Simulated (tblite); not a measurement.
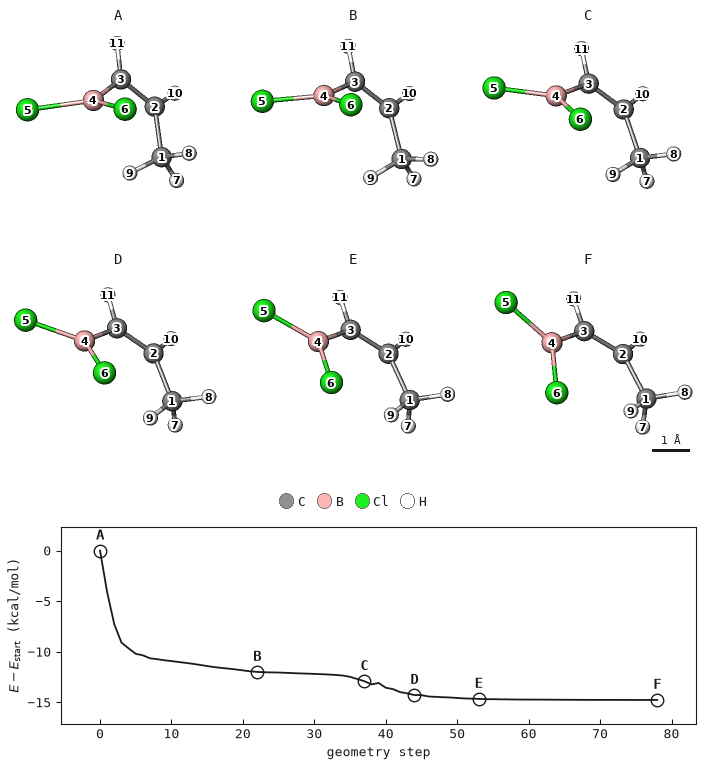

Frames of a relaxation of C₃H₅BCl₂, marked on the history of the run. The picture is a ball-and-stick view, seen from a free direction.

Level of theory: GFN2-xTB geometry optimisation, gas phase in tblite 0.8.0. 

**What happens along the run?**

Over 78 geometry steps the energy falls by 14.8 kcal/mol. The atom that moves furthest after the best rigid fit is Cl6 (1.64 Å). By element the largest moves are Cl 1.64 Å, H 1.04 Å, C 0.42 Å, B 0.32 Å. Near-neighbour distances that change, for instance: B4–Cl5 1.858 → 1.733 Å, B4–Cl6 1.832 → 1.724 Å, C1–H7 1.115 → 1.091 Å, C2–C3 1.364 → 1.342 Å. Among the angles between lasting bonds that change: B4–C3–H11 125.9° → 113.9°, C1–C2–C3 116.4° → 128.2°, C2–C3–B4 119.9° → 130.9°. Among other motions, groups turn about C3–B4 by about 75°, C1–C2 by about 40°. The run took 0.44 s on 1 thread of Arm Neoverse V1, with other jobs on the host. From step 0 to 22: Cl atoms move most (0.28 Å), energy −12.0 kcal/mol. From step 22 to 37: Cl6 moves most (0.44 Å), energy −0.92 kcal/mol. From step 37 to 44: Cl atoms move most (0.34 Å), energy −1.36 kcal/mol. From step 44 to 53: Cl6 moves most (0.37 Å), energy −0.38 kcal/mol. From step 53 to 78: Cl6 moves most (0.43 Å), energy −0.10 kcal/mol.

```tsv
step	E − E(0), kcal/mol
0	0.00
1	-4.13
2	-7.28
3	-9.08
4	-9.66
5	-10.19
6	-10.34
7	-10.64
8	-10.73
9	-10.83
10	-10.91
14	-11.29
17	-11.59
21	-11.92
24	-12.03
28	-12.13
31	-12.21
35	-12.47
39	-13.07
42	-13.97
46	-14.41
49	-14.51
53	-14.65
57	-14.69
60	-14.71
64	-14.73
67	-14.74
71	-14.75
74	-14.75
78	-14.75
```
